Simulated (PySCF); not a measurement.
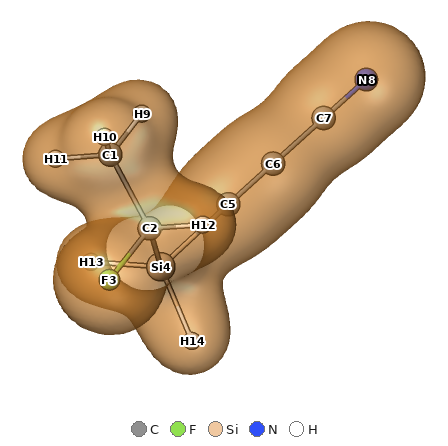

Figure 1: C5H6FNSi. Isosurface of the electron density at 0.2 e/Å³ (orange), seen at an oblique angle.

Geometry: GFN2-xTB.

These are results of PBE0/pcSseg-1, SCF density, gas phase, non-relativistic in PySCF 2.14.0, not measurements.

```json
{"atom": "C", "x (Å)": "-1.8397", "y (Å)": "0.7466", "z (Å)": "0.2621"}
{"atom": "C", "x (Å)": "-1.2759", "y (Å)": "-0.4715", "z (Å)": "0.9752"}
{"atom": "F", "x (Å)": "-2.3113", "y (Å)": "-1.3784", "z (Å)": "1.1988"}
{"atom": "Si", "x (Å)": "0.1030", "y (Å)": "-1.3991", "z (Å)": "-0.0030"}
{"atom": "C", "x (Å)": "1.5458", "y (Å)": "-0.2343", "z (Å)": "0.0182"}
{"atom": "C", "x (Å)": "2.4901", "y (Å)": "0.5268", "z (Å)": "0.0489"}
{"atom": "C", "x (Å)": "3.5516", "y (Å)": "1.3820", "z (Å)": "0.0872"}
{"atom": "N", "x (Å)": "4.4464", "y (Å)": "2.1025", "z (Å)": "0.1232"}
{"atom": "H", "x (Å)": "-1.0473", "y (Å)": "1.4734", "z (Å)": "0.1032"}
{"atom": "H", "x (Å)": "-2.6276", "y (Å)": "1.2062", "z (Å)": "0.8565"}
{"atom": "H", "x (Å)": "-2.2589", "y (Å)": "0.4629", "z (Å)": "-0.7008"}
{"atom": "H", "x (Å)": "-0.9322", "y (Å)": "-0.1867", "z (Å)": "1.9779"}
{"atom": "H", "x (Å)": "-0.3168", "y (Å)": "-1.6046", "z (Å)": "-1.3894"}
{"atom": "H", "x (Å)": "0.4722", "y (Å)": "-2.6261", "z (Å)": "0.7000"}
```

Q: What does this surface tell about the bonding?

A: At this value the surface is in one piece. It bridges the sampled C–N (1.15 Å), C–C (1.21 Å), C–F (1.39 Å) and C–Si (1.85 Å) contacts, where the density stays above the isovalue. On the grid the lowest density along these lines, outside the cores, is 3.3 e/Å³ (C–N, 1.15 Å), 2.7 e/Å³ (C–C, 1.21 Å), 1.6 e/Å³ (C–F, 1.39 Å) and 0.74 e/Å³ (C–Si, 1.85 Å).

The PBE0/pcSseg-1 NMR shielding run behind this (14 atoms in its input) took 56 s on one thread of Arm Neoverse N1, with a peak memory of 0.77 GiB. The host was shared, so the time is rough.
